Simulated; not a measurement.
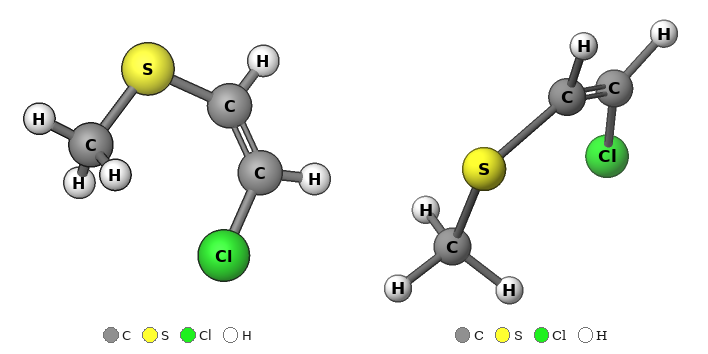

Both panels show the same species.

The geometry was computed by an optimisation with PBE-D4/def2-SVP. No frequency run is at hand to confirm it as a minimum.

Identify the structure.

Formula C3H5ClS. Its SMILES string is `CS/C=C\Cl`. It has no ring. Among its groups: alkene, thioether, C–Cl bond. Coordination: 1 C tetrahedral; 1 S bent; 2 C trigonal planar.

Cost: the run behind this (10 atoms in its input) took 27 s of wall time on 4 threads (processor not recorded). The program was a development build.
